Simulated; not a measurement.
# Be2Ge (model cell, started as cuprite): a soft mode frozen in

Aim: this structure of Be2Ge (model cell, started as cuprite) is to be tested for unstable modes, and one is followed downhill.

Program: an electronic-structure code. Level of theory: DFT LDA, scalar-relativistic, plane waves, PAW. Results are calculated unless marked as measured.

The structure was built from a prototype and need not be the compound's stable phase.

In doubt: the program warns that the response may not be converged on this k-mesh, which bears on the force constants and all frequencies.

## 1. The structure

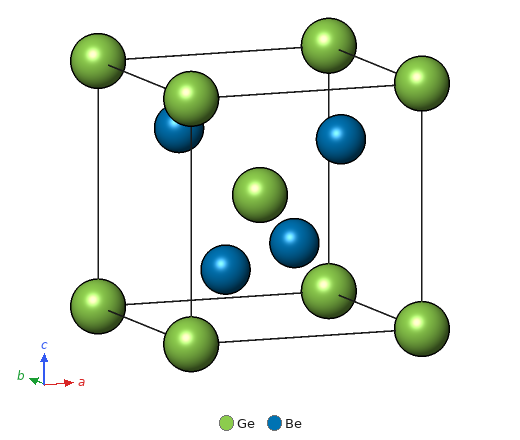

The starting structure, seen slightly off an axis (germanium green, beryllium blue). Some periodic images of atoms are drawn too.

## 2. Response at finite wavevector

The cell comes from relaxations at this level that are not shown. Stability and thermal properties need the whole zone. Linear response on a 2×2×2 q mesh gives force constants as far as a supercell of that size would.

input.yaml

```yaml
crystal:
  lattice:
    - [4.8996017328, 0.0, 0.0]
    - [0.0, 4.8996017328, 0.0]
    - [0.0, 0.0, 4.8996017328]
  atoms:
    - { symbol: Ge, position: [0.0, 0.0, 0.0] }
    - { symbol: Ge, position: [0.5, 0.5, 0.5] }
    - { symbol: Be, position: [0.25, 0.25, 0.25] }
    - { symbol: Be, position: [0.75, 0.75, 0.25] }
    - { symbol: Be, position: [0.75, 0.25, 0.75] }
    - { symbol: Be, position: [0.25, 0.75, 0.75] }
kpoints:
  mp_grid: { grid: [6, 6, 6] }
hamiltonian:
  xc: lda
scf:
  occupations: { method: fixed }
output:
  eigenvalues: true
phonons:
  method: dfpt
  dielectric: true
  rigid_motions: translations
  raman: true
  qmesh: [2, 2, 2]
  temperatures: { t_max: 1000, t_step: 50 }
  qpath:
    path:
      - [[0.0, 0.0, 0.0], [0.0, 0.5, 0.0], [0.5, 0.5, 0.0], [0.0, 0.0, 0.0], [0.5, 0.5, 0.5], [0.0, 0.5, 0.0]]
      - [[0.5, 0.5, 0.5], [0.5, 0.5, 0.0]]
    npoints: 10
```

Started as:

```console
$ dft run input.yaml --threads 8 --pin off --max-ram 14336MiB --backend cpu --events-out ev --progress --plain --runs-dir out
```

Numbers of over 12 decimals in the logs are rounded to 6 here.

The log of the run:

```text
Warning: phonons: the dynamical matrix that this run interpolates holds no multipole term above the dipole-dipole one, and a site of this crystal is no centre of inversion, so its interpolated transverse optical and acoustic branches and sound speeds can stay off near Gamma, and the density of states and the thermodynamics with them. What a run solves at a wave vector of phonons.qpoints, Gamma apart, where the deck admits one, is free of this, and under fd what a larger phonons.supercell samples
Engine: dft, aarch64-unknown-linux-gnu
Pseudopotentials: kind: paw
Pseudopotential: Ge, paw, valence charge 14, recommended cutoff 420 eV (normal), Ge.paw
Pseudopotential: Be, paw, valence charge 2, recommended cutoff 420 eV (normal), Be.paw
Functional definition: SPW92
  exchange = slater_x
  correlation = pw_c
Crystal: 6 atoms, lattice volume = 117.620 Å³
Basis set: ecut = 420 eV, 2325 PW (Γ), exchange–correlation on 72×72×72 points (8 copies of the dense FFT grid, shifted against one another)
Bands: 24, of which v1, the nominal top of the filled ones, is band 18 counted from 1 (17 counted from 0)
Symmetry: 48 space group operations
k-points: 68 of 216 (irreducible under 2 space group operations, time reversal used)
Non-local potential: Ge, projectors of the file, l = 0: 2, l = 1: 2, l = 2: 3, l = 3: 1
Non-local potential: Be, projectors of the file, l = 0: 2, l = 1: 2, l = 2: 1
PAW form: soft (Blöchl's): semilocal exchange-correlation on the pseudo side does not see the compensation charge
PAW frozen core: Ge, regenerated for the run's functional, and the local potential with it (the file was generated under x = pbe(κ = 0.804, μ = 0.219515), c = pbe(β = 0.066725))
PAW frozen core: Be, regenerated for the run's functional, and the local potential with it (the file was generated under x = pbe(κ = 0.804, μ = 0.219515), c = pbe(β = 0.066725))
PAW one-centre angular grid: Ge, 590 points (default); XC on 64 Gauss nodes
PAW one-centre angular grid: Be, 110 points (default); XC on 64 Gauss nodes
Initial density: superposition of atomic densities (neutral atoms: chi_scale 0, normalization atom), corrected by the library's trained network
Initial wavefunctions: pseudopotential atomic-orbital guess
Functional: x = slater, c = lda
SCF iter   1: F=—  HF=-8778.650834 eV  |F-HF|=—  |Δ(HF+E_count)|=         —  Δρ=2.74e-3  dr2=1.12e-2  ethr=1.77e-3  ⟨swp⟩=4.7  Hψ=6617  notcnv=0  defer=203
preconditioner: auto → Resta (q_TF=auto, 2.240 Å⁻¹)  ε∞=5.3  [insulator: Δε(μ)=0.472 eV  Ē_g=6.568 eV  n_scr=26 (ndim 8)  ℏωp=13.7 eV  f_vac=0.000  ε∞_Penn≈5.3]
SCF iter   2: F=—  HF=-8778.643305 eV  |F-HF|=—  |Δ(HF+E_count)|=   7.53e-3  Δρ=1.48e-3  dr2=3.20e-3  ethr=3.12e-5  ⟨swp⟩=3.0  Hψ=3507  notcnv=0  defer=266
SCF iter   3: F=—  HF=-8778.642340 eV  |F-HF|=—  |Δ(HF+E_count)|=   9.65e-4  Δρ=4.03e-4  dr2=1.03e-4  ethr=8.89e-6  ⟨swp⟩=3.0  Hψ=2889  notcnv=0  defer=266
SCF iter   4: F=—  HF=-8778.642305 eV  |F-HF|=—  |Δ(HF+E_count)|=   3.46e-5  Δρ=1.12e-4  dr2=1.79e-5  ethr=2.85e-7  ⟨swp⟩=2.0  Hψ=2693  notcnv=0  defer=138
SCF iter   5: F=—  HF=-8778.642287 eV  |F-HF|=—  |Δ(HF+E_count)|=   1.78e-5  Δρ=4.39e-5  dr2=3.23e-6  ethr=4.96e-8  ⟨swp⟩=2.0  Hψ=2744  notcnv=0  defer=111
SCF iter   6: F=—  HF=-8778.642288 eV  |F-HF|=—  |Δ(HF+E_count)|=   8.77e-7  Δρ=1.92e-5  dr2=5.21e-7  ethr=8.98e-9  ⟨swp⟩=1.0  Hψ=1524  notcnv=0  defer=111
SCF iter   7: F=—  HF=-8778.642288 eV  |F-HF|=—  |Δ(HF+E_count)|=   9.48e-8  Δρ=7.34e-6  dr2=3.85e-8  ethr=1.45e-9  ⟨swp⟩=2.0  Hψ=2203  notcnv=0  defer=111
SCF iter   8: F=—  HF=-8778.642288 eV  |F-HF|=—  |Δ(HF+E_count)|=   1.64e-8  Δρ=2.40e-6  dr2=3.07e-9  ethr=1.07e-10  ⟨swp⟩=2.0  Hψ=2203  notcnv=0  defer=111
SCF iter   9: F=-8778.642288 eV  HF=-8778.642288 eV  |F-HF|=8.00e-11  |Δ(HF+E_count)|=   1.68e-9  Δρ=3.11e-7  dr2=5.40e-11  ethr=1.00e-12  ⟨swp⟩=10.3  Hψ=10785  notcnv=0
SCF 1 converged in 9 iterations: F = -8778.642288 eV  dr2 = 5.40e-11
  greatest PAW one-centre occupation: 0.998 electrons in one spin orbital (limit 2), on the Ge atom at site 1 (counted from 0), in its partial waves of l = 2
DFPT response loops at Γ: preconditioner auto → Resta (q_TF=auto, 2.240 Å⁻¹)  ε∞=11.7 (no band partly filled); β = 1.00, the filter's whole step (`scf.mixing.beta` (0.50) is not read by the response loops at its default; to damp them type it under 1.00, their step now; it binds the ground state too); Broyden in place of MSR1
── the response to a field inside a basis, on 8×8×8 k-points: an SCF that follows is theirs, and a resumed run solves both again ──
Bands: 19, of which v1, the nominal top of the filled ones, is band 18 counted from 1 (17 counted from 0)
k-points: 20
Initial density: handed on by an earlier stage of this run
Initial wavefunctions: pseudopotential atomic-orbital guess (no wavefunctions were taken with the density)
Eigensolver: Dense (20 Hₖ)
SCF iter   1: F=—  HF=-8778.637850 eV  |F-HF|=—  |Δ(HF+E_count)|=         —  Δρ=7.55e-5  dr2=2.61e-6  ethr=1.00e-1
preconditioner: auto → Resta (q_TF=auto, 2.240 Å⁻¹)  ε∞=8.4  [insulator: Δε(μ)=0.517 eV  Ē_g=5.050 eV  n_scr=26 (ndim 8)  ℏωp=13.7 eV  f_vac=0.000  ε∞_Penn≈8.4]
SCF iter   2: F=—  HF=-8778.637847 eV  |F-HF|=—  |Δ(HF+E_count)|=   2.39e-6  Δρ=7.04e-5  dr2=2.68e-6  ethr=7.24e-9
SCF iter   3: F=—  HF=-8778.637847 eV  |F-HF|=—  |Δ(HF+E_count)|=   6.96e-9  Δρ=2.02e-5  dr2=2.59e-7  ethr=7.24e-9
SCF iter   4: F=—  HF=-8778.637847 eV  |F-HF|=—  |Δ(HF+E_count)|=   2.04e-7  Δρ=3.02e-6  dr2=1.10e-8  ethr=7.18e-10
SCF iter   5: F=—  HF=-8778.637847 eV  |F-HF|=—  |Δ(HF+E_count)|=   9.29e-9  Δρ=5.85e-7  dr2=5.65e-10  ethr=3.06e-11
SCF iter   6: F=-8778.637847 eV  HF=-8778.637847 eV  |F-HF|=3.64e-12  |Δ(HF+E_count)|=  1.06e-10  Δρ=1.00e-7  dr2=1.38e-11  ethr=1.57e-12
SCF 1 converged in 6 iterations: F = -8778.637847 eV  dr2 = 1.38e-11
  greatest PAW one-centre occupation: 0.998 electrons in one spin orbital (limit 2), on the Ge atom at site 0 (counted from 0), in its partial waves of l = 2
DFPT response loops at Γ: preconditioner auto → Resta (q_TF=auto, 2.240 Å⁻¹)  ε∞=10.8 (no band partly filled); β = 1.00, the filter's whole step (`scf.mixing.beta` (0.50) is not read by the response loops at its default; to damp them type it under 1.00, their step now; it binds the ground state too); Broyden in place of MSR1
DFPT response loops at Γ: mixed as the last ones told, above
[...]
k-point 0: bands = [... 14 lower, 1.3017, 2.8416, 2.8416, 2.8416, 3.2780, 3.2780, 5.7191, 7.6147, ... 2 higher]
  k-point 1: bands = [... 14 lower, 1.3973, 2.2352, 2.7586, 2.7586, 3.4364, 4.1859, 6.4508, 6.9061, ... 2 higher]
  k-point 2: bands = [... 14 lower, 1.6626, 1.6626, 2.5031, 2.5031, 3.9085, 5.7242, 5.8137, 7.1533, ... 2 higher]
  k-point 67: bands = [... 14 lower, 0.5633, 0.6310, 0.6310, 0.6310, 6.4757, 6.4757, 6.4757, 9.0290, ... 2 higher]
--- Phonons (Γ-DFPT): 2 representative perturbations + reference, on 68 of 216 k-points (Σ response iterations 6) ---
  k mesh reduced under 2 symmetry operations, with k and −k counted as one. Each operation leaves every solved perturbation unchanged. A smaller set is not considered because the run solves the response to a homogeneous field
  ASR residual: 1.007e-4 → 0.000e0 eV/Å²; symmetrization residual: 2.589e-6 eV/Å²
  ASR residual per site (eV/Å²): 1.01e-4 1.01e-4 2.43e-5 2.43e-5 2.43e-5 2.43e-5
  Γ frequencies (cm⁻¹): -75.97 -75.97 -75.97 -63.19 -63.19 -63.19 0.00 0.00 0.00 196.97 196.97 196.97 295.35 295.35 725.45 734.01 734.01 734.01
  ε∞ (high-frequency dielectric tensor):
       11.417623    -0.000000     0.000000
       -0.000000    11.417623     0.000000
        0.000000     0.000000    11.417623
  softest optical mode at Γ: -75.97 cm⁻¹; the repairs (sum rule, projections) moved no ω² at Γ by more than (1.70 cm⁻¹)²
  Born effective charges Z* (e; rows j = field, columns β = displacement):
    site 0:
        -2.54552   -0.00000   -0.00000
        -0.00000   -2.54552   -0.00000
         0.00000    0.00000   -2.54552
    site 1:
        -2.54552   -0.00000   -0.00000
        -0.00000   -2.54552   -0.00000
        -0.00000    0.00000   -2.54552
    site 2:
         1.27276    0.45797    0.45797
         0.45797    1.27276    0.45797
         0.45797    0.45797    1.27276
    site 3:
         1.27276    0.45797   -0.45797
         0.45797    1.27276   -0.45797
        -0.45797   -0.45797    1.27276
    site 4:
         1.27276   -0.45797    0.45797
        -0.45797    1.27276   -0.45797
         0.45797   -0.45797    1.27276
    site 5:
         1.27276   -0.45797   -0.45797
        -0.45797    1.27276    0.45797
        -0.45797    0.45797    1.27276
  Z* charge neutrality: 9.448e-4 e pre-enforcement
  solved inside a basis spanned on kpoints, on 8×8×8 k-points transformed towards the longest dipole: ε∞ is read to err by 4.6e-2, Z* by 1.9e-2 e (field_mesh: kpoints solves on kpoints); Z* is corrected for what the basis lacks
  Raman tensors (in the event stream and the table raman_tensors.tsv): an entry may err by 8.2e-1 Å², one of the second-order susceptibility by 1.1e-18 pm/V (basis, points and sum rule); their sum over the sites missed zero by 1.776e-15 Å² ahead of its enforcement
  optical modes at Γ without the LO–TO term, one row a degenerate level:
      ω (cm⁻¹)  modes    IR ((D/Å)²/amu)  static Raman (Å⁴/amu)  depolarisation
        -75.97      3             0.0000                 0.0000               —
        -63.19      3            16.4304                 0.0000               —
        196.97      3             0.0000               308.0227           0.750
        295.35      2             0.0000                 0.0000               —
        725.45      1             0.0000                 0.0000               —
        734.01      3            58.5681                 0.0000               —
  optical modes at Γ + LO–TO along q̂ = [1.0000, 0.0000, 0.0000]:
      ω (cm⁻¹)  modes    IR ((D/Å)²/amu)  static Raman (Å⁴/amu)  depolarisation
        -75.97      3             0.0000                 0.0000               —
        -63.19      2            10.9536                 0.0000               —
         65.02      1             4.8886                 0.0000               —
        196.97      3             0.0000               308.0227           0.750
        295.35      2             0.0000                 0.0000               —
        725.45      1             0.0000                 0.0000               —
        734.01      2            39.0454                 0.0000               —
        755.15      1            20.1109                 0.0000               —
  optical modes at Γ + LO–TO along q̂ = [0.0000, 1.0000, 0.0000]:
      ω (cm⁻¹)  modes    IR ((D/Å)²/amu)  static Raman (Å⁴/amu)  depolarisation
        -75.97      3             0.0000                 0.0000               —
        -63.19      2            10.9536                 0.0000               —
         65.02      1             4.8886                 0.0000               —
        196.97      3             0.0000               308.0227           0.750
        295.35      2             0.0000                 0.0000               —
        725.45      1             0.0000                 0.0000               —
        734.01      2            39.0454                 0.0000               —
        755.15      1            20.1109                 0.0000               —
  optical modes at Γ + LO–TO along q̂ = [0.0000, 0.0000, 1.0000]:
      ω (cm⁻¹)  modes    IR ((D/Å)²/amu)  static Raman (Å⁴/amu)  depolarisation
        -75.97      3             0.0000                 0.0000               —
        -63.19      2            10.9536                 0.0000               —
         65.02      1             4.8886                 0.0000               —
        196.97      3             0.0000               308.0227           0.750
        295.35      2             0.0000                 0.0000               —
        725.45      1             0.0000                 0.0000               —
        734.01      2            39.0454                 0.0000               —
        755.15      1            20.1109                 0.0000               —
--- Phonons (arbitrary-q DFPT): 4 irreducible q on the 2×2×2 mesh ---
  q = [0.0000, 0.0000, 0.0000] (star 1, of the zone-centre solve; hermiticity 3.83e-7, symmetrization 1.83e-7): -75.97 -75.97 -75.97 -63.19 -63.19 -63.19 -0.00 0.00 0.00 196.97 196.97 196.97 295.35 295.35 725.45 734.01 734.01 734.01
  q = [0.0000, 0.0000, -0.5000] (star 3, 4 solved perturbations in 284 linear systems a pass and spin channel, the states on 112 of 216 k-point pairs; hermiticity 1.25e-7, symmetrization 6.45e-13): -61.68 -61.68 -33.16 -33.16 61.26 61.26 125.49 125.49 151.72 151.72 180.69 180.69 199.38 199.38 735.02 735.02 738.76 738.76
  q = [0.0000, -0.5000, -0.5000] (star 3, 4 solved perturbations in 284 linear systems a pass and spin channel, the states on 112 of 216 k-point pairs; hermiticity 2.06e-7, symmetrization 1.52e-13): -70.27 -70.27 -38.27 -38.27 58.87 58.87 73.67 73.67 133.03 133.03 210.65 210.65 211.20 211.20 736.32 736.32 744.79 744.79
  q = [-0.5000, -0.5000, -0.5000] (star 1, 2 solved perturbations in 108 linear systems a pass and spin channel, the states on 68 of 216 k-point pairs; hermiticity 1.37e-7, symmetrization 1.01e-12): -69.44 -69.44 -69.44 -33.76 -33.76 -33.76 109.26 109.26 112.58 112.58 112.58 197.88 197.88 197.88 720.98 738.34 738.34 738.34
  sum rule: each row above includes the acoustic sum rule's correction from the zone centre's row sums; it moved no ω² by more than (1.21 cm⁻¹)²
  mesh force constants: q→R imaginary residual 1.97e-17; ASR residual 1.007e-4 → 0.000e0 eV/Å²; symmetrization residual 8.882e-15 eV/Å²
  interpolated dispersion: 63 rows × 18 modes
  density of states and harmonic sums: on the 14×14×14 q-mesh, interpolated from the force constants of a 2×2×2 supercell (with the dipole–dipole term)
  largest difference from the sums on the solved wave vectors: F 2.31e-1 eV, S 2.93e-4 and C_V 6.21e-5 eV/K
  zero-point energy: 0.267356 eV/cell   skipped modes (ω ≤ 0): 516, of them read as no rigid motion or as one in doubt: 513 (4.153e0 modes/cell left out, lowest -94.90 cm⁻¹)   left out of the sums: 2.31e-1 of the cell's modes: C_V's classical limit lies that fraction below 3 k_B per atom; for a crystal, a wire or a layer, F and S can be off by more, and a phonons.interpolated_qmesh denser along its periods is the remedy for the sampling
[key lines of the parts left out:]
SCF converged after 9 iterations
Free energy (F): -8778.642288 eV
Fermi energy:    2.841594 eV
```

Wall time 96 s (8 threads of Arm Neoverse V2, shared host); peak memory 2.2 GiB.

This step gave:

* gap on the k-mesh: 0.4364 eV
* volume per atom: 19.60 Å³
* sum-rule residual before enforcement: 1.01e-4 eV/Å²
* miss of the charge sum rule: 9.45e-4 e
* estimated error of the dielectric tensor: 0.04578
* estimated error of the Born charges: 0.01894 e
* lowest frequency on the path: -95.12 cm⁻¹
* point group: m-3m
* highest frequency on the path or at a solved wavevector: 755.2 cm⁻¹
* highest optical mode at the zone centre (no LO-TO term): 734.0 cm⁻¹
* lowest optical zone-centre mode: -75.97 cm⁻¹
* mean high-frequency dielectric constant: 11.42
* largest Born charge (third of the trace): -2.546 e
* top of the zone-centre spectrum with the field: 755.1 cm⁻¹
* lowest mode on the q mesh (acoustic modes at Γ apart): -75.97 cm⁻¹

Frequencies (cm⁻¹) solved at each irreducible wavevector; negative means imaginary. Frequencies by wavevector, by row:

```csv
q in reciprocal lattice units,star,mode 1,mode 2,mode 3,mode 4,mode 16,mode 17,mode 18
0 0 0,1,-76,-76,-76,-63.2,734,734,734
0 0 -0.5,3,-61.7,-61.7,-33.2,-33.2,735,738.8,738.8
0 -0.5 -0.5,3,-70.3,-70.3,-38.3,-38.3,736.3,744.8,744.8
-0.5 -0.5 -0.5,1,-69.4,-69.4,-69.4,-33.8,738.3,738.3,738.3
```

Interpolated from a 2×2×2 q mesh, with the LO-TO term (at Γ the limit along the path; where Γ stands inside the path, tables give the limit on arrival). The phonon branches at the labelled points (cm⁻¹):

```
    point  branch 1  branch 2  branch 3  branch 4  branch 15  branch 16  branch 17  branch 18
        Γ       -76       -76       -76       -63        725        734        734        755
        X       -62       -62       -33       -33        735        735        739        739
        M       -70       -70       -38       -38        736        736        745        745
        Γ       -76       -76       -76       -63        725        734        734        755
        R       -69       -69       -69       -34        721        738        738        738
        X       -62       -62       -33       -33        735        735        739        739
jump to R       -69       -69       -69       -34        721        738        738        738
        M       -70       -70       -38       -38        736        736        745        745
```

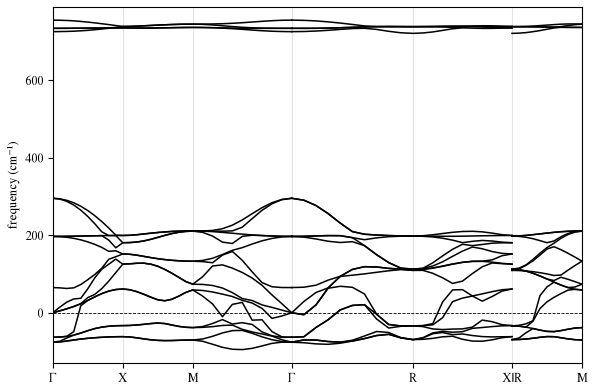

Phonon branches along the path.

Symmetry leaves 4 wavevectors to solve. The lowest mode among them, the acoustic zeros apart, lies at Γ and is imaginary, 76.0i cm⁻¹, so the energy falls along it. Between them the interpolated path dips to 95i cm⁻¹.

The log warns of the k mesh: “the force constants stand on the 6×6×6 k-mesh, whose period is 10.48 times the interband length at k = (0.0000, 0.0000, 0.0000), direct gap 0.436 eV, under 14: take them and everything formed from them as unconverged”.

[end of part 1 of 3]

[Logs are printed without paths, hosts, clocks, repeated set-up lines and the standing remarks that a program may print on its own settings, such as how far it seeks lower states.]

[Hosts, paths, dates, database ids (printed as entryN), source tags and the programs' standing remarks are cut or masked in the printed files.]
